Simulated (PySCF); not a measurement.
# [CF3]− (SMILES F[C-](F)F) at B2PLYP/STO-3G

What is the vertical singlet–triplet gap of [CF3]− at B2PLYP/STO-3G? 

Program for the calculation: PySCF 2.14.0.

19 further runs of the same task are left out: 7 that didn't finish, 12 set aside as unsound or not needed.

## 1. The system as given

The species is [CF3]− (4 atoms), meant as a singlet with charge -1. As SMILES, `F[C-](F)F`. The coordinates come from a PBE0-D4/def2-TZVPD relaxation.

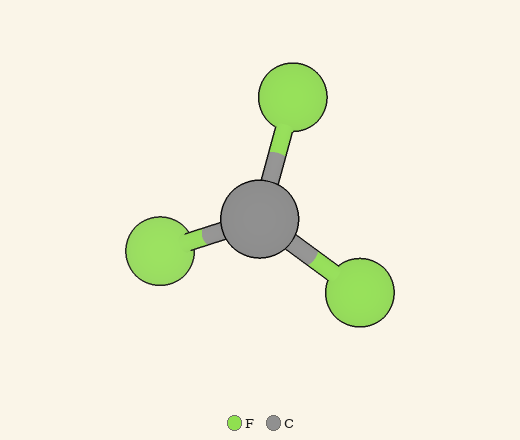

The structure, seen from a chosen angle (fluorine green, carbon grey).

## 2. A single-point energy at B2PLYP/STO-3G

Input file calc.py:

```python
from pyscf import gto, dft, mp

mol = gto.Mole()
mol.atom = '''
F     -1.222100     0.038800     0.331900
C     -0.066700    -0.100500    -0.481500
F      0.670200    -1.034400     0.293700
F      0.618700     1.096100    -0.144200
'''
mol.charge = -1
mol.basis = 'sto-3g'
mol.max_memory = 1860
mol.verbose = 3
mol.build()

myscf = dft.RKS(mol)
myscf.xc = '0.53*HF + 0.47*B88, 0.73*LYP'
myscf.grids.level = 5
myscf.conv_tol = 1e-10
myscf.kernel()
if not myscf.converged:
    myscf = myscf.newton().run(myscf.mo_coeff, myscf.mo_occ)

pt = mp.MP2(myscf, frozen=4).run()
etot = myscf.e_tot + 0.27 * pt.e_corr
print('PT2 part  %.8f' % (0.27 * pt.e_corr))
print('E = %.10f Eh' % etot)
```

Started as:

```console
$ OMP_NUM_THREADS=1 python calc.py
```

What it wrote:

```text
converged SCF energy = -332.184725439671
E(RMP2) = -332.291171029644  E_corr = -0.106445589972729
E(SCS-RMP2) = -332.299110938216  E_corr = -0.114385498545035
PT2 part  -0.02874031
E = -332.2134657490 Eh
```

It took 2.7 s on 1 thread of Intel Xeon Platinum 8488C (Sapphire Rapids), shared host; peak memory 0.2 GiB.

## 3. The triplet

Input file input.xyz:

```xyz
4

F     -1.222100     0.038800     0.331900
C     -0.066700    -0.100500    -0.481500
F      0.670200    -1.034400     0.293700
F      0.618700     1.096100    -0.144200
```

Input file run.py:

```python
from pyscf import gto, dft, mp

mol = gto.M(
    atom='input.xyz',
    verbose=3,
    charge=-1,
    spin=2,
    basis='sto-3g',
    max_memory=1860,
)

myscf = dft.UKS(mol, xc='0.53*HF + 0.47*B88, 0.73*LYP')
myscf.grids.level = 5
myscf.conv_tol = 1e-10
myscf.kernel()
if not myscf.converged:
    myscf = myscf.newton().run(myscf.mo_coeff, myscf.mo_occ)

pt = mp.MP2(myscf, frozen=4).run()
e_tot = myscf.e_tot + 0.27 * pt.e_corr
print('PT2 part  %.8f' % (0.27 * pt.e_corr))
print(f'total energy: {e_tot:.8f} hartree')
```

Started as:

```console
$ OMP_NUM_THREADS=1 python run.py
```

What it wrote:

```text
WARN: HOMO 0.241726849862429 >= LUMO -0.208863432041296

WARN: HOMO 0.473396790796476 >= LUMO 0.430092510053341

WARN: HOMO 0.524460350021397 >= LUMO 0.491383892606551

WARN: HOMO 0.522989227845919 >= LUMO 0.498546506143178

WARN: HOMO 0.523059612264877 >= LUMO 0.498486525624468

WARN: HOMO 0.52270228369309 >= LUMO 0.498468705964146

WARN: HOMO 0.52268182237688 >= LUMO 0.498567922891821

WARN: HOMO 0.522679008226829 >= LUMO 0.49855171590094

WARN: HOMO 0.522673304243374 >= LUMO 0.498544447421145

WARN: HOMO 0.52267453542653 >= LUMO 0.498546841299014

WARN: HOMO 0.522674000902516 >= LUMO 0.498548281178732

WARN: HOMO 0.522674835242291 >= LUMO 0.498547980645591

WARN: HOMO 0.522654268898375 >= LUMO 0.498540818586466

WARN: HOMO 0.522317674408587 >= LUMO 0.498553532001285

WARN: HOMO 0.522419345463645 >= LUMO 0.498549442351745

WARN: HOMO 0.522435796402704 >= LUMO 0.498550510529212

WARN: HOMO 0.522518967951246 >= LUMO 0.498548616284362

WARN: HOMO 0.522647449490516 >= LUMO 0.498540498459991

WARN: HOMO 0.522597270590939 >= LUMO 0.498540216454849

WARN: HOMO 0.522702356173407 >= LUMO 0.498536047071895

WARN: HOMO 0.522690504625746 >= LUMO 0.498536357032228

WARN: HOMO 0.522692782052403 >= LUMO 0.498536293503152

converged SCF energy = -331.882232173435  <S^2> = 2.0058861  2S+1 = 3.0039215
E(UMP2) = -331.983533832721  E_corr = -0.101301659285587
E(SCS-UMP2) = -331.984428966747  E_corr = -0.102196793311812
PT2 part  -0.02735145
total energy: -331.90958362 hartree
```

Run time: 12 s. Hardware: 1 thread of Intel Xeon Platinum 8488C (Sapphire Rapids), shared host; peak memory 0.21 GiB.

## 4. Summary of results

At B2PLYP/STO-3G, 4 core orbitals frozen:

| quantity | value |
| --- | --- |
| singlet: total energy | -332.21347 Eh |
| singlet: HOMO energy (SCF part's orbitals) | 5.91 eV |
| singlet: LUMO energy (SCF part's orbitals) | 21.74 eV |
| singlet: HOMO–LUMO gap (to an unbound level, set by the basis) | 15.83 eV |
| triplet: total energy | -331.90958 Eh |
| triplet: HOMO energy (SCF part's orbitals) (highest over α and β) | 14.22 eV |
| triplet: ⟨S²⟩ | 2.006 |
| vertical energy of the triplet above the singlet | 8.269 eV |

At this shape the triplet lies 8.27 eV (798 kJ/mol) above the singlet. For an anion a state so high probably lies above electron detachment. In a minimal basis such a difference can be off by several eV, whatever the method. Mulliken charges (singlet) run from -0.30 on F3 to -0.11 on C2. The HOMO (singlet) lies at positive energy, 5.91 eV; only total energies tell whether the electron is bound. The HOMO (triplet) lies at positive energy, 14.22 eV; only total energies tell whether the electron is bound.
